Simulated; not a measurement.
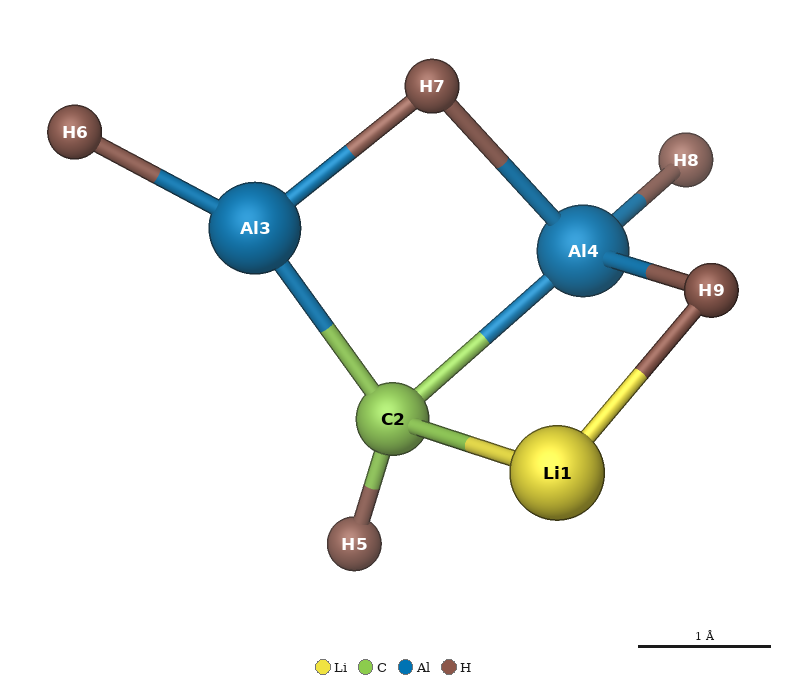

Orthographic view with a scale bar. Computed geometry: PBE0-D4/def2-TZVP optimisation. No frequency run is at hand to confirm it as a minimum.

Reconstruct the coordinates (Å) as seen: x to the right, y up, z towards the viewer, origin at the mean of the atomic positions.

```xyz
9
CH5Al2Li
Li   0.82  -1.42   1.32
C   -0.43  -1.01  -0.25
Al  -1.48   0.45   0.15
Al   1.02   0.28  -0.46
H   -0.73  -1.96  -0.69
H   -2.86   1.18   0.43
H   -0.13   1.53   0.25
H    1.80   0.97  -1.65
H    1.99  -0.03   0.88
```

Timing: the PBE0-D4/def2-TZVP run behind this (9 atoms in its input) needed 24 s (wall time) on 2 threads of Arm Neoverse V2. The host was shared, and the program was a development build.
